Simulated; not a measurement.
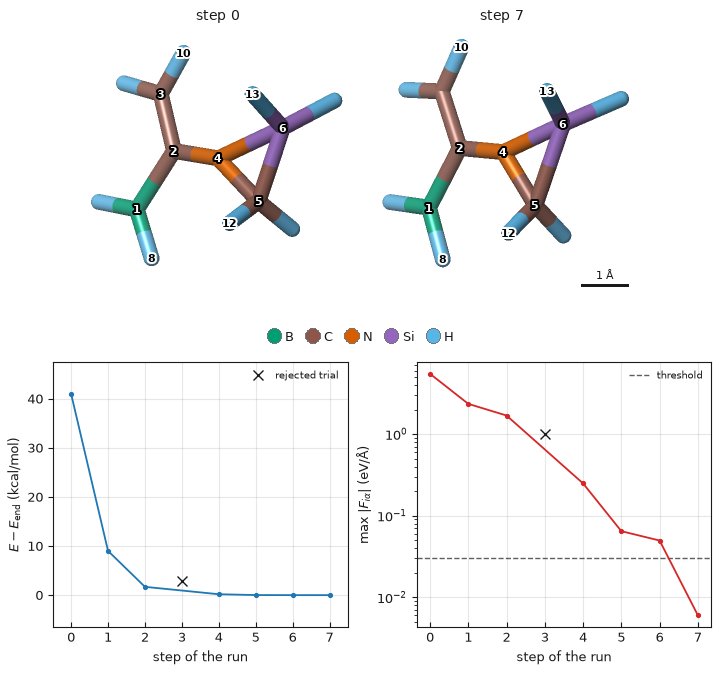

First and last geometry of a relaxation of C3H8BNSi (coarse preliminary run), with the history of the run. A stick model, seen from a free direction.

The start comes from a force field.

Computed with an electronic-structure code, RKS PBE-D4/def2-SVP. Settings: force threshold 0.03 eV/Å; at most 200 steps.

### Did the run converge, and what did it change?

It converged. The energy falls by 41.0 kcal/mol in 6 accepted moves (7 points after the start). The largest force component goes from 5.5 to 0.006 eV/Å. The line search rejected the trial step at point 3 of the run, counted from 0. The atom that moves furthest after the best rigid fit is an H atom (0.35 Å). By element the largest moves are H 0.35 Å, B 0.22 Å, C 0.21 Å, N 0.18 Å, Si 0.14 Å. Some distances before and after: N–Si 1.941 → 1.729 Å, C–Si 1.697 → 1.883 Å, B–H 1.142 → 1.215 Å, C–C 1.310 → 1.375 Å. Among the angles between lasting bonds that change: C–N–C 149.2° → 132.2°, C–N–Si 57.2° → 71.7°, N–C–Si 74.1° → 60.7°. Cost: 15 s on 4 threads of Arm Neoverse V1, with other jobs on the host.
